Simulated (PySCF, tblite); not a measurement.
# C₅H₈BrFSi₂: geometry, infrared bands and NMR shifts

What infrared bands and NMR shifts should C₅H₈BrFSi₂ (`C#C[C@@H]1C[Si@](Br)(CF)[SiH2]1`) show?

The runs use tblite 0.8.0 and PySCF 2.14.0, with density-fitted response routines of our own; the level of theory stands in each step. All values are computed, except where a source is named. Atoms are numbered from 0 throughout.

### 1 The starting structure

17 atoms, charge 0, multiplicity 1; geometry from: force field or distance geometry start.

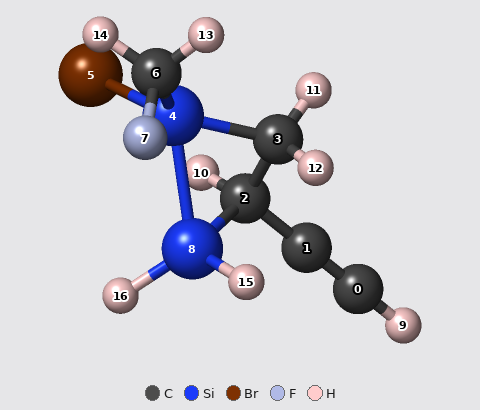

The starting geometry (carbon dark grey, silicon blue, bromine brown, fluorine light blue, hydrogen pink), atoms numbered.

### 2 Geometry optimisation with GFN2-xTB

Job settings and geometry (Å):

```
{"job": {"kind": "relax", "xc": "GFN2-xTB", "basis": "xTB"}, "charge": 0, "multiplicity": 1}
C      3.627200    -0.721700     0.252500
C      2.518900    -0.274900     0.090500
C      1.189100     0.250900    -0.098300
C      0.379900     0.307900     1.168500
Si    -1.112600     0.738700     0.162200
Br    -0.903000     2.540300    -1.158400
C     -2.762900     0.399100     0.865300
F     -3.118100    -0.897200     0.488300
Si    -0.038200    -1.005000    -0.716900
H      4.611800    -1.107400     0.387200
H      1.153500     1.169800    -0.711100
H      0.721700     1.048400     1.892600
H      0.298300    -0.678200     1.709300
H     -2.800200     0.494400     1.953600
H     -3.498600     1.134400     0.439200
H     -0.099900    -2.243300     0.074500
H     -0.173900    -1.144300    -2.159600
```

Run with:

```sh
$ OMP_NUM_THREADS=1 python probes_run.py task.json out
```

The driver reads the jobs from task.json and runs them one after another.

Standard output:

```text
step      E/eV     max force
  0    -732.56543    3.477
  1    -732.93356    1.320
  2    -733.10363    3.221
  3    -733.24552    4.216
  4    -733.43218    0.827
  5    -733.53444    0.927
  6    -733.59280    1.092
  7    -733.67746    0.954
  8    -733.78373    0.782
  9    -733.87382    0.826
 10    -733.92999    0.631
 11    -733.96269    0.380
 12    -733.98665    0.389
 13    -734.01430    0.420
 14    -734.03909    0.418
 15    -734.05723    0.315
 16    -734.07483    0.432
 17    -734.09111    0.396
 18    -734.10450    0.300
 19    -734.11571    0.353
 20    -734.12556    0.382
 21    -734.13417    0.276
 22    -734.14118    0.205
 23    -734.14673    0.185
 24    -734.15197    0.241
 25    -734.15731    0.264
 26    -734.16154    0.182
 27    -734.16430    0.113
 28    -734.16660    0.139
 29    -734.16941    0.150
 30    -734.17291    0.140
 31    -734.17627    0.132
 32    -734.17901    0.135
 33    -734.18179    0.140
 34    -734.18552    0.181
 35    -734.19059    0.200
 36    -734.19589    0.208
 37    -734.20044    0.152
 38    -734.20478    0.178
 39    -734.21034    0.286
 40    -734.21839    0.351
 41    -734.22793    0.310
 42    -734.23586    0.179
 43    -734.24144    0.172
 44    -734.24595    0.253
 45    -734.24631    0.606
 46    -734.25320    0.177
 47    -734.25661    0.218
 48    -734.26356    0.241
 49    -734.26764    0.145
 50    -734.27289    0.163
 51    -734.27595    0.211
 52    -734.27819    0.126
 53    -734.28003    0.118
 54    -734.28311    0.108
 55    -734.28571    0.123
 56    -734.28748    0.105
 57    -734.28908    0.094
 58    -734.29074    0.084
 59    -734.29212    0.091
 60    -734.29324    0.096
 61    -734.29411    0.071
 62    -734.29496    0.095
 63    -734.29586    0.088
 64    -734.29758    0.111
 65    -734.29876    0.109
 66    -734.30135    0.094
 67    -734.30302    0.075
 68    -734.30412    0.077
 69    -734.30486    0.088
 70    -734.30574    0.084
 71    -734.30674    0.080
 72    -734.30770    0.082
 73    -734.30848    0.065
 74    -734.30925    0.066
 75    -734.31022    0.072
 76    -734.31133    0.080
 77    -734.31259    0.079
 78    -734.31394    0.090
 79    -734.31533    0.078
 80    -734.31657    0.077
 81    -734.31767    0.079
 82    -734.31834    0.130
 83    -734.31938    0.087
 84    -734.31998    0.058
 85    -734.32044    0.034
 86    -734.32064    0.065
 87    -734.32111    0.073
 88    -734.32176    0.085
 89    -734.32235    0.045
 90    -734.32277    0.050
 91    -734.32310    0.060
 92    -734.32350    0.079
 93    -734.32410    0.097
 94    -734.32479    0.081
 95    -734.32537    0.066
 96    -734.32582    0.050
 97    -734.32610    0.083
 98    -734.32651    0.044
 99    -734.32686    0.039
100    -734.32720    0.032
101    -734.32743    0.035
102    -734.32764    0.025
103    -734.32777    0.025
104    -734.32786    0.024
105    -734.32794    0.022
106    -734.32803    0.020
107    -734.32814    0.034
108    -734.32827    0.033
109    -734.32839    0.018
110    -734.32844    0.013
111    -734.32847    0.013
112    -734.32849    0.011
113    -734.32852    0.011
114    -734.32855    0.013
115    -734.32858    0.012
116    -734.32860    0.010
117    -734.32862    0.009
```

Step by step: (not every step is listed)

```csv
step,energy from step 0 (eV),largest force (eV/Å)
0,0.0000,3.4767
1,-0.3681,1.3204
2,-0.5382,3.2212
3,-0.6801,4.2159
4,-0.8668,0.8273
5,-0.9690,0.9274
6,-1.0274,1.0924
7,-1.1120,0.9537
8,-1.2183,0.7819
18,-1.5391,0.3000
28,-1.6012,0.1389
38,-1.6394,0.1778
48,-1.6981,0.2406
58,-1.7253,0.0842
68,-1.7387,0.0773
78,-1.7485,0.0897
88,-1.7563,0.0853
98,-1.7611,0.0440
108,-1.7628,0.0326
112,-1.7631,0.0114
113,-1.7631,0.0108
114,-1.7631,0.0131
115,-1.7631,0.0116
116,-1.7632,0.0099
117,-1.7632,0.0090
```

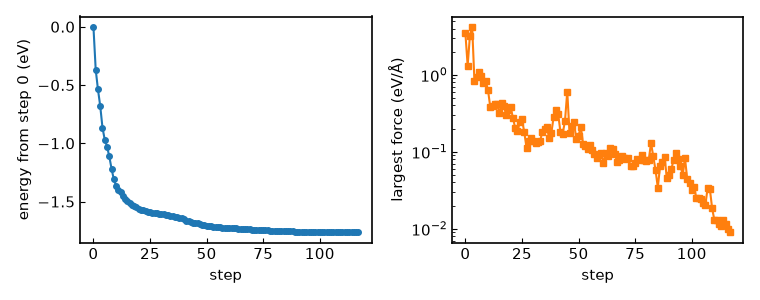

Energy and force, step by step.

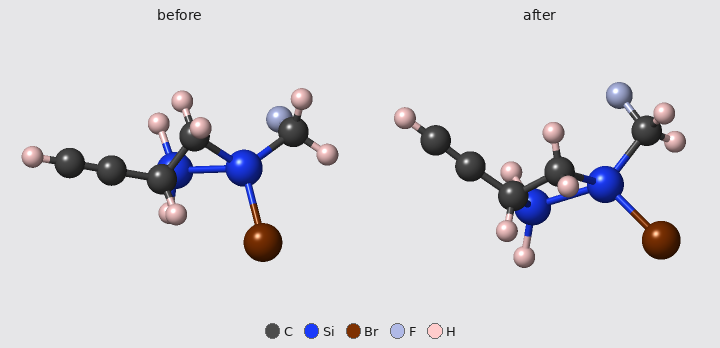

The geometry before (left) and after (right).

Distances of close pairs at the start and the end, largest changes first:

```
   bond  before (Å)  after (Å)  change (Å)
Si4–Si8       2.229      2.335      +0.106
 Si4–C6       1.826      1.922      +0.097
 C2–Si8       1.862      1.950      +0.089
 C3–Si4       1.851      1.923      +0.072
  C2–C3       1.504      1.556      +0.052
 C3–H12       1.128      1.091      -0.037
 C6–H14       1.124      1.093      -0.031
Si4–Br5       2.244      2.263      +0.019
```

The next job starts from the end point, and lists it.

### 3 Infrared spectrum with GFN2-xTB

Job settings and geometry (Å):

```
{"job": {"kind": "ir", "xc": "GFN2-xTB", "basis": "xTB"}, "charge": 0, "multiplicity": 1}
C      3.149113    -1.383892     0.924937
C      2.363718    -0.666949     0.373208
C      1.373250     0.167752    -0.248840
C      0.485155     0.911796     0.790438
Si    -1.241421     0.663997    -0.019029
Br    -2.036694     2.625206    -0.820066
C     -2.657024     0.154644     1.177532
F     -2.443638    -1.133969     1.614652
Si     0.049623    -0.776784    -1.325984
H      3.857015    -1.996266     1.397790
H      1.893871     0.901171    -0.873970
H      0.816491     1.937822     0.945110
H      0.549703     0.411041     1.757484
H     -2.713501     0.786936     2.068395
H     -3.632251     0.163002     0.684120
H     -0.037937    -2.207222    -1.043718
H      0.217530    -0.546256    -2.762507
```

Standard output:

```text
mode    cm-1     km/mol
  1      22.9      0.70
  2      44.9      2.34
  3      65.4     10.39
  4      90.5     15.34
  5      97.4      4.29
  6     126.9      1.15
  7     156.8     13.55
  8     199.9      0.97
  9     235.4      5.77
 10     318.2     34.72
 11     346.7      3.77
 12     366.3      7.69
 13     386.3      1.17
 14     436.5      2.87
 15     461.4     55.40
 16     499.8     41.50
 17     586.1     99.26
 18     603.7    300.49
 19     653.6      4.94
 20     659.4     11.22
 21     688.0     36.82
 22     719.6     66.89
 23     745.1     66.29
 24     753.5    102.60
 25     771.2    196.79
 26     958.0     24.17
 27    1032.2     40.96
 28    1046.0      5.72
 29    1078.3     29.17
 30    1144.5      7.31
 31    1193.6     11.00
 32    1207.7      4.27
 33    1260.2      5.69
 34    1268.5      4.44
 35    1438.3      2.07
 36    1469.5      8.25
 37    2239.2    269.97
 38    2274.6    273.11
 39    2279.5     64.77
 40    2916.1     30.10
 41    2938.0     21.70
 42    2952.6     28.96
 43    2981.3     21.00
 44    2998.9     20.29
 45    3398.1      3.51
```

The strongest bands and the atoms that carry them (share of the mass-weighted mode):

| cm⁻¹ | km/mol | atoms |
| --- | --- | --- |
| 586 | 99.3 | H9 23 %, H15 22 %, C2 15 %, H16 12 % |
| 604 | 300.5 | H16 28 %, H15 21 %, H9 18 %, Si8 18 % |
| 720 | 66.9 | H13 27 %, C6 22 %, Si4 15 %, H14 10 % |
| 745 | 66.3 | C3 20 %, H12 20 %, H11 20 % |
| 754 | 102.6 | H16 30 %, H15 23 % |
| 771 | 196.8 | Si4 22 %, C3 18 %, H16 16 %, H15 15 % |
| 2239 | 270.0 | H16 97 % |
| 2275 | 273.1 | H15 92 % |

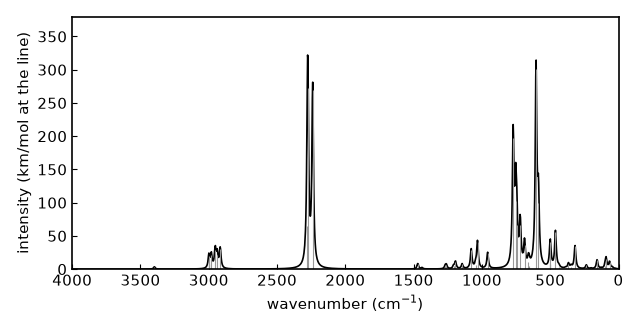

The infrared spectrum from these modes, unscaled. Lines are broadened to a width of 14 cm⁻¹ (Lorentzian).

### 4 NMR shieldings: PBE0/pcSseg-1

Same as in step 3 but for these lines:

```diff
@@ -1,2 +1,2 @@
-{"job": {"kind": "ir", "xc": "GFN2-xTB", "basis": "xTB"}, "charge": 0, "multiplicity": 1}
+{"job": {"kind": "nmr", "xc": "PBE0", "basis": "pcSseg-1"}, "charge": 0, "multiplicity": 1}
 C      3.149113    -1.383892     0.924937
```

Method: GIAO PBE0/pcSseg-1 NMR shielding, non-relativistic, gas phase.

Standard output:

```text
coarse grid: 71136 points
cycle   1  E = -3447.0024233626  dE = -1.983e-01  |g| = 8.909e-01  |ddm| = 4.127e+00
cycle   2  E = -3446.9718885686  dE =  3.053e-02  |g| = 8.086e-01  |ddm| = 1.327e+00
cycle   3  E = -3447.0782694715  dE = -1.064e-01  |g| = 2.258e-01  |ddm| = 8.701e-01
cycle   4  E = -3447.0864276037  dE = -8.158e-03  |g| = 4.503e-02  |ddm| = 1.731e-01
cycle   5  E = -3447.0867598185  dE = -3.322e-04  |g| = 1.075e-02  |ddm| = 4.689e-02
cycle   6  E = -3447.0867884771  dE = -2.866e-05  |g| = 2.508e-03  |ddm| = 1.523e-02
cycle   7  E = -3447.0867893271  dE = -8.499e-07  |g| = 1.691e-03  |ddm| = 3.495e-03
final grid: 147552 points
cycle   8  E = -3447.0867907216  dE =  2.634e-06  |g| = 3.688e-03  |ddm| = 4.771e-03
cycle   9  E = -3447.0867770472  dE =  1.367e-05  |g| = 8.254e-03  |ddm| = 8.871e-03
cycle  10  E = -3447.0867941160  dE = -1.707e-05  |g| = 2.179e-04  |ddm| = 6.118e-03
cycle  11  E = -3447.0867941283  dE = -1.225e-08  |g| = 2.087e-05  |ddm| = 2.471e-04
cycle  12  E = -3447.0867941284  dE = -9.913e-11  |g| = 7.356e-06  |ddm| = 3.549e-05
converged SCF energy = -3447.0867941284

GIAO shielding tensors (ppm)
atom      isotropic    diamagn.    paramagn.     s11        s22        s33       span
  0 C      110.184     257.737    -147.553     43.425     52.178    234.948    191.523
  1 C       95.141     255.616    -160.474    -13.300     -1.282    300.007    313.307
  2 C      174.215     256.154     -81.939    159.130    176.082    187.432     28.301
  3 C      150.049     254.245    -104.196    118.534    155.304    176.308     57.774
  4 Si     307.430     876.965    -569.535    228.962    337.122    356.206    127.244
  5 Br    2668.076    3124.988    -456.912   2477.995   2702.602   2823.629    345.634
  6 C      102.393     246.303    -143.910     56.964     80.516    169.699    112.735
  7 F      464.809     474.697      -9.888    429.020    481.083    484.323     55.303
  8 Si     370.091     879.353    -509.262    301.257    349.832    459.183    157.925
  9 H       29.911      34.031      -4.120     24.891     25.097     39.746     14.855
 10 H       28.779      28.931      -0.151     24.158     28.692     33.488      9.330
 11 H       29.110      30.957      -1.847     24.865     28.434     34.031      9.165
 12 H       29.328      31.911      -2.584     25.406     29.836     32.741      7.335
 13 H       26.631      27.655      -1.023     22.247     27.911     29.736      7.490
 14 H       26.764      27.132      -0.368     21.544     28.047     30.701      9.157
 15 H       26.755      28.642      -1.887     24.018     25.279     30.968      6.949
 16 H       26.665      28.424      -1.759     23.686     24.527     31.784      8.098
```

It took 68 s on 1 thread of AMD EPYC 7R43, shared host; peak memory 1.1 GiB.

Shifts follow as δ = σ(reference) − σ, with reference shieldings (ppm) from runs at the same level and on the same kind of geometry: 1H TMS 31.72, 13C TMS 186.9, 29Si TMS 349.2, 19F CFCl3 170.9, 79Br HBr 2622. The references are single molecules in the gas phase, so shifts against H2O, NH3, PH3, H3PO4 or CFCl3 are not on the usual liquid scales and can be off by tens of ppm.

```
atoms                                                  environment  σ (ppm)  δ (ppm)  δ scaled to CDCl3
   C1                                                alkyne carbon     95.1     91.8               87.7
   C6                                   sp3 CH2 bonded to F and Si    102.4     84.5               80.6
   C0                                       terminal alkyne carbon    110.2     76.7               73.0
   C3                                         sp3 CH2 bonded to Si    150.0     36.9               34.1
   C2                              propargylic sp3 CH bonded to Si    174.2     12.7               10.5
  H13                    hydrogen on an sp3 CH2 bonded to F and Si    26.63     5.09               4.90
  H16  hydrogen on a silicon bonded to C, Si, in a 4-membered ring    26.67     5.05                  –
  H15  hydrogen on a silicon bonded to C, Si, in a 4-membered ring    26.75     4.96                  –
  H14                    hydrogen on an sp3 CH2 bonded to F and Si    26.76     4.95               4.77
  H10                hydrogen on a propargylic sp3 CH bonded to Si    28.78     2.94               2.88
  H11                          hydrogen on an sp3 CH2 bonded to Si    29.11     2.61               2.56
  H12                          hydrogen on an sp3 CH2 bonded to Si    29.33     2.39               2.36
   H9                         hydrogen on a terminal alkyne carbon    29.91     1.81               1.81
  Si4          silicon bonded to 2 C, Br, Si, in a 4-membered ring    307.4     41.7                  –
  Si8           silicon bonded to C, Si, 2 H, in a 4-membered ring    370.1    -20.9                  –
  Br5                                         bromine bonded to Si     2668      -46                  –
   F7                                    fluorine on an sp3 carbon    464.8   -293.9                  –
```

The scaled column applies a straight-line fit of computed shieldings to shifts measured in CDCl3, with any fitted terms for Cl, Br or S neighbours, and one for carbons that bear F (root-mean-square error 0.16 ppm for H, 1.9 ppm for C).

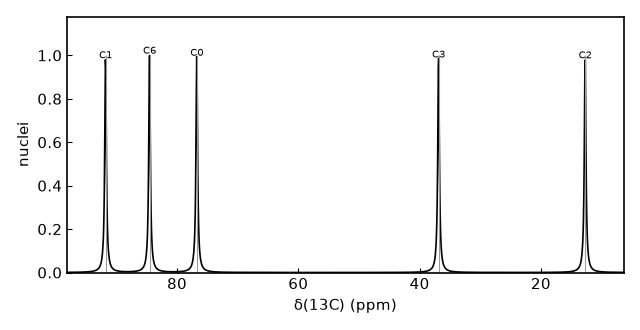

13C lines at the computed shifts, without couplings. Lines are broadened to a width of 0.32 ppm (Lorentzian).

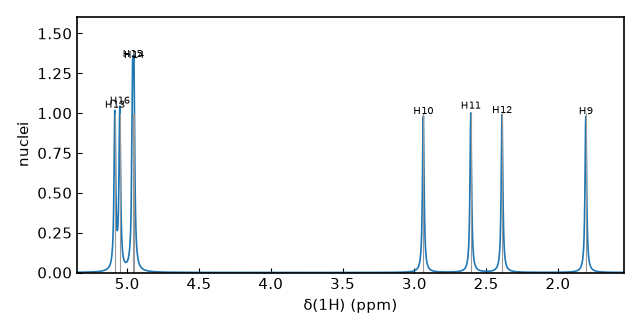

1H lines at the computed shifts, without couplings. Lines are broadened to a width of 0.01 ppm (Lorentzian).

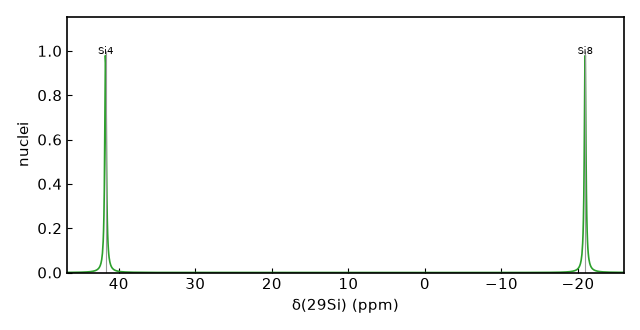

29Si lines at the computed shifts, without couplings. Lines are broadened to a width of 0.25 ppm (Lorentzian).

The run also stored atomic charges by several schemes (e):

```
atoms  Mulliken    IAO  Hirshfeld  ESP fit
   C0     -0.39  -0.27      -0.13    -0.43
   C1      0.30  -0.03      -0.05    -0.08
   C2     -0.54  -0.37      -0.09    -0.01
   C3     -0.44  -0.53      -0.16    -0.25
  Si4      0.71   0.70       0.28     0.02
  Br5     -0.39  -0.27      -0.13    -0.15
   C6     -0.13  -0.23      -0.07     0.10
   F7     -0.34  -0.32      -0.13    -0.23
  Si8      0.45   0.47       0.27     0.36
```

Hirshfeld charges:

C0 -0.13; C1 -0.05; C2 -0.09; C3 -0.16; Si4 0.28; Br5 -0.13; C6 -0.07; F7 -0.13; Si8 0.27; H9 0.09; H10 0.06; H11 0.04; H12 0.05; H13 0.05; H14 0.04; H15 -0.06; H16 -0.06

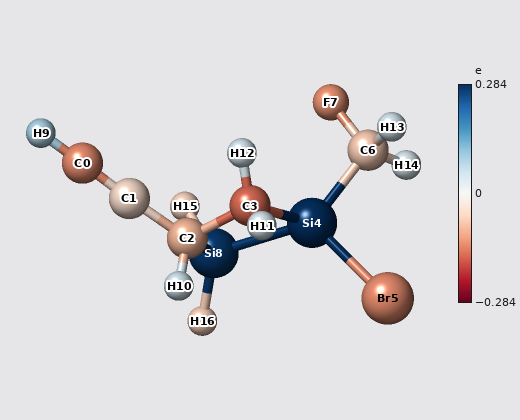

Hirshfeld charges, as colours on the atoms.

Mayer bond orders: C0–C1 2.49, C1–C2 1.07, C2–C3 0.98, C3–Si4 0.89, Si4–Br5 0.86, Si4–C6 0.89, C6–F7 0.84, Si4–Si8 0.91, Si8–C2 0.83.

Ring of atoms C2, C3, Si4, Si8: NICS(0) 0.6, NICS(1) -0.8, NICS(1)zz 5.5 ppm (means of both faces).

Orbitals, density, ELF and potential are computed afterwards from the orbital file.

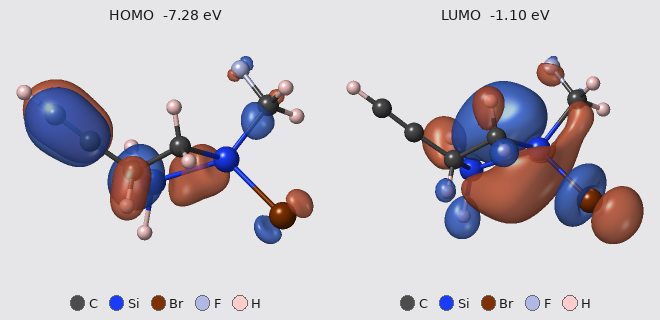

PBE0/pcSseg-1 orbitals near the gap, drawn at the value that encloses 70 % of each; the two colours are the two signs.

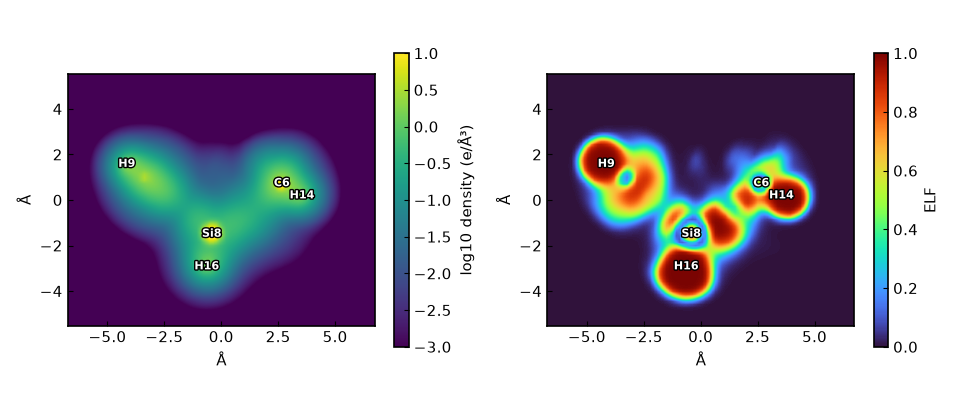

Density (left) and ELF (right) in a plane through or near 5 of the atoms.

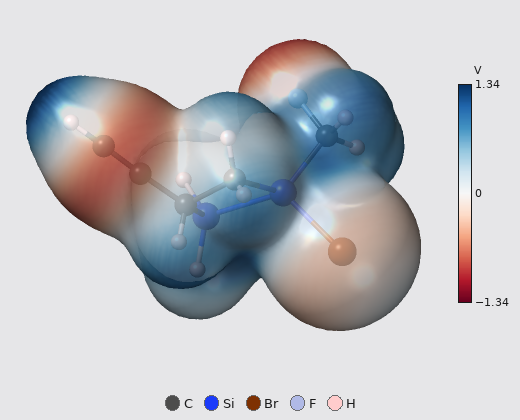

Electrostatic potential on the surface of density 0.002 e/bohr³; red is low, blue high. It runs from -0.88 V near F7 to 1.34 V near H9.

### 5 Results

| quantity | value |
| --- | --- |
| strongest single infrared mode (GFN2-xTB) | 604 cm⁻¹, 300 km/mol |
| zero-point energy (GFN2-xTB) | 68.8 kcal/mol |
| 13C shifts against TMS (PBE0/pcSseg-1) | 91.8, 84.5, 76.7, 36.9, 12.7 ppm |
| 1H shifts against TMS (PBE0/pcSseg-1) | 5.09, 5.05, 4.96, 4.95, 2.94, 2.61, 2.39, 1.81 ppm |
| 29Si shifts against TMS (PBE0/pcSseg-1) | 41.7, -20.9 ppm |
| 79Br shifts against HBr (PBE0/pcSseg-1) | -46 ppm |
| 19F shifts against CFCl3 (PBE0/pcSseg-1) | -293.9 ppm |
| surface potential, least and greatest | -0.88 V and 1.34 V |

Over 117 steps the energy fell by 1.763 eV; of the close pairs, Si4–Si8 changed most, 2.229 to 2.335 Å. No mode is imaginary among the 45: a minimum at this level. The strongest single mode, at 604 cm⁻¹, has its largest shares on H16, H15, H9 and Si8 (the list is cut at 4 atoms). Unscaled tight-binding wavenumbers are off by several per cent, some by more. Its intensities can rank the bands wrongly. At PBE0/pcSseg-1: The widest tensor belongs to Br5: span 346 ppm, with a paramagnetic part of -457 ppm. At PBE0/pcSseg-1, counted by nearest atom on the grid, the HOMO lies on C0 32 %; C1 20 %, the LUMO on Si4 34 %; Br5 17 %. Spin-orbit coupling is left out, which matters for shieldings and couplings at and beside the heavy atoms.
